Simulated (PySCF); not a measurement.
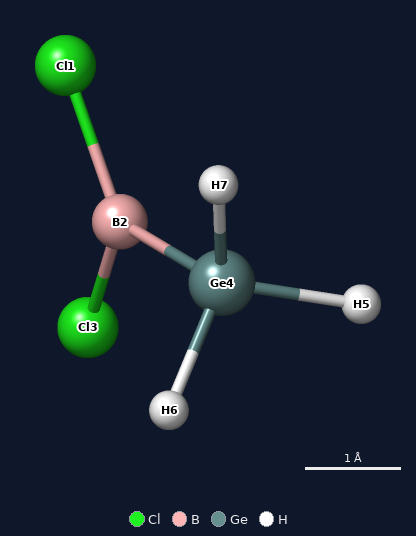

Fig. 1: The input geometry of run 1 (ball-and-stick view, seen at a tilt; atoms are numbered from 1 in the order of the input). Sticks mark near contacts. Bond lengths as drawn: B–Cl 1.75 Å, B–Ge 2.07 Å and Ge–H 1.54 Å.

# What a change does: excited-state calculation on GeBH3Cl2

System: GeBH3Cl2, SMILES Cl[B](Cl)[GeH3].
Method of run 1: TDDFT PBE0/def2-TZVPD, vertical, gas phase, core orbitals frozen in the response (PySCF 2.14.0).

The geometry comes from this level: PBE0-D3(BJ)/def2-SVP. Text and figures count atoms from 1; the logs count them from 0 in places.

**Input file, run 1**
```
{"job": {"kind": "uv", "xc": "PBE0", "basis": "def2-TZVPD"}, "charge": 0, "multiplicity": 1}
Cl     1.925379     1.491952    -0.216050
B      1.156763    -0.076471    -0.180890
Cl     2.159090    -1.499148    -0.352420
Ge    -0.884412    -0.281502     0.082394
H     -1.154538    -0.853200     1.488296
H     -1.453733    -1.276913    -0.945295
H     -1.618422     1.063575    -0.051721
```

The first line tells a small driver script what to run in PySCF; the rest is the geometry in Å.

Launched with:
```bash
OMP_NUM_THREADS=1 python <driver script> task.json out
```

Hardware: 1 CPU thread, shared host.

**Output (run 1)**
```
coarse grid: 32648 points
cycle   1  E = -3023.5212480001  dE = -3.164e-01  |g| = 6.385e-01  |ddm| = 2.230e+00
cycle   2  E = -3023.5019881224  dE =  1.926e-02  |g| = 7.509e-01  |ddm| = 8.744e-01
cycle   3  E = -3023.5574366542  dE = -5.545e-02  |g| = 6.456e-02  |ddm| = 4.823e-01
cycle   4  E = -3023.5583180012  dE = -8.813e-04  |g| = 3.008e-02  |ddm| = 6.346e-02
cycle   5  E = -3023.5585618529  dE = -2.439e-04  |g| = 4.200e-03  |ddm| = 2.349e-02
cycle   6  E = -3023.5585655519  dE = -3.699e-06  |g| = 1.294e-03  |ddm| = 4.885e-03
final grid: 63856 points
cycle   7  E = -3023.5585394714  dE = -1.046e-07  |g| = 1.154e-03  |ddm| = 2.774e-03
cycle   8  E = -3023.5585394805  dE = -9.095e-09  |g| = 1.211e-03  |ddm| = 1.712e-03
cycle   9  E = -3023.5585396758  dE = -1.953e-07  |g| = 1.700e-04  |ddm| = 8.377e-04
cycle  10  E = -3023.5585396802  dE = -4.345e-09  |g| = 2.409e-05  |ddm| = 1.327e-04
cycle  11  E = -3023.5585396803  dE = -1.496e-10  |g| = 3.100e-06  |ddm| = 1.749e-05
converged SCF energy = -3023.5585396803

Static polarisability (au): isotropic 76.043, principal 59.681 82.439 86.009

Singlet excitations
state   eV       nm        f      main configurations
  1   4.6119    268.8   0.00436   H->L 0.99
  2   5.4289    228.4   0.00023   H-1->L 0.95
  3   6.3579    195.0   0.00317   H-4->L 0.90
  4   6.4702    191.6   0.06799   H-2->L 0.94
  5   6.5286    189.9   0.10335   H-3->L 0.88
  6   7.1802    172.7   0.10328   H->L+1 0.98
  7   7.4072    167.4   0.00250   H-6->L 0.98
  8   7.7913    159.1   0.07524   H-5->L 0.66, H->L+2 0.22
  9   7.8275    158.4   0.05117   H->L+2 0.58, H-5->L 0.24
 10   8.0243    154.5   0.16653   H->L+3 0.71, H->L+4 0.10

Triplet excitations (Tamm-Dancoff, eV): 3.8527 5.2388 5.4919 5.9090
```

The input of run 2 differs as follows (lines with − go, lines with + come):
```diff
-"basis": "def2-TZVPD"
+"basis": "aug-cc-pVTZ"
```

Predict how the results change.

The total energy of run 2 is 32.2 kcal/mol lower, which measures the change of settings and not a stability. The strongest computed line goes from 8.02 to 7.80 eV (the strongest in each run, whichever transition that is). The number of SCF iterations is the same. The basis functions go from 210 to 274.

**Output (run 2)**
```
coarse grid: 32648 points
cycle   1  E = -3023.5806336887  dE = -3.074e-01  |g| = 4.602e-01  |ddm| = 5.035e+00
cycle   2  E = -3023.5685348305  dE =  1.210e-02  |g| = 5.028e-01  |ddm| = 1.387e+00
cycle   3  E = -3023.6082482741  dE = -3.971e-02  |g| = 7.619e-02  |ddm| = 7.541e-01
cycle   4  E = -3023.6097706347  dE = -1.522e-03  |g| = 2.145e-02  |ddm| = 1.416e-01
cycle   5  E = -3023.6098893771  dE = -1.187e-04  |g| = 3.357e-03  |ddm| = 3.603e-02
cycle   6  E = -3023.6098922522  dE = -2.875e-06  |g| = 7.986e-04  |ddm| = 7.090e-03
final grid: 63856 points
cycle   7  E = -3023.6098612265  dE = -5.987e-08  |g| = 7.302e-04  |ddm| = 6.395e-03
cycle   8  E = -3023.6098612126  dE =  1.387e-08  |g| = 7.788e-04  |ddm| = 1.785e-03
cycle   9  E = -3023.6098613446  dE = -1.320e-07  |g| = 1.233e-04  |ddm| = 1.053e-03
cycle  10  E = -3023.6098613484  dE = -3.767e-09  |g| = 1.658e-05  |ddm| = 1.870e-04
cycle  11  E = -3023.6098613484  dE = -5.275e-11  |g| = 2.150e-06  |ddm| = 2.571e-05
converged SCF energy = -3023.6098613484

Static polarisability (au): isotropic 76.115, principal 59.788 82.445 86.111

Singlet excitations
state   eV       nm        f      main configurations
  1   4.6399    267.2   0.00454   H->L 0.99
  2   5.4596    227.1   0.00024   H-1->L 0.95
  3   6.3797    194.3   0.00327   H-4->L 0.90
  4   6.4925    191.0   0.06706   H-2->L 0.95
  5   6.5538    189.2   0.10269   H-3->L 0.89
  6   7.0974    174.7   0.11272   H->L+1 0.96
  7   7.4373    166.7   0.00234   H-6->L 0.98
  8   7.7574    159.8   0.03637   H->L+3 0.74
  9   7.7979    159.0   0.12467   H-5->L 0.66, H->L+2 0.20
 10   7.9800    155.4   0.03369   H->L+2 0.51, H-5->L 0.20, H-1->L+1 0.16

Triplet excitations (Tamm-Dancoff, eV): 3.8754 5.2722 5.5263 5.9262
```

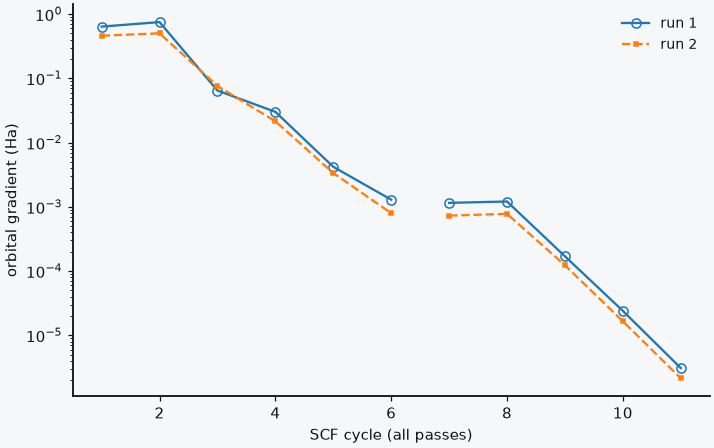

Fig. 2: Convergence of the two runs: orbital gradient against the SCF cycle. A break in a curve parts two SCF passes (coarse and final grid). Run 1 takes 11 cycles in all, and run 2 takes 11.

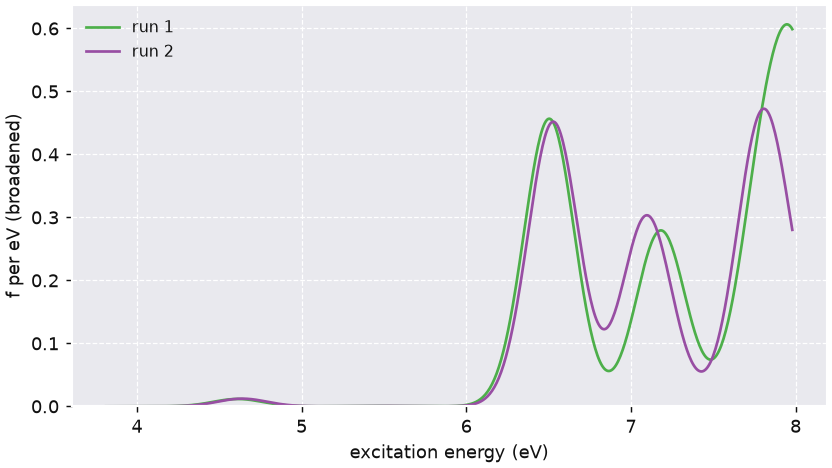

Fig. 3: Absorption of the two runs from their computed states, each broadened by a Gaussian of 0.35 eV full width; the range ends where the shorter list of states ends.

**The two runs side by side**

| quantity | run 1 | run 2 |
| --- | --- | --- |
| outcome | converged | converged |
| total energy (hartree) | −3023.558540 | −3023.609861 |
| HOMO (eV) | −8.33 | −8.34 |
| LUMO (eV) | −2.20 | −2.18 |
| dipole moment (D) | 0.38 | 0.40 |
| lowest excitation (eV) | 4.61 | 4.64 |
| SCF iterations | 11 | 11 |
| strongest computed line (eV) | 8.02 | 7.80 |
| basis functions | 210 | 274 |
| wall time (shared host) | 19 s | 31 s |

For both runs: Spin–orbit coupling is left out, which matters for the heavy atoms.

Hardware for the timed runs behind this: one thread of Intel Xeon Platinum 8488C. The machines were shared with other jobs.
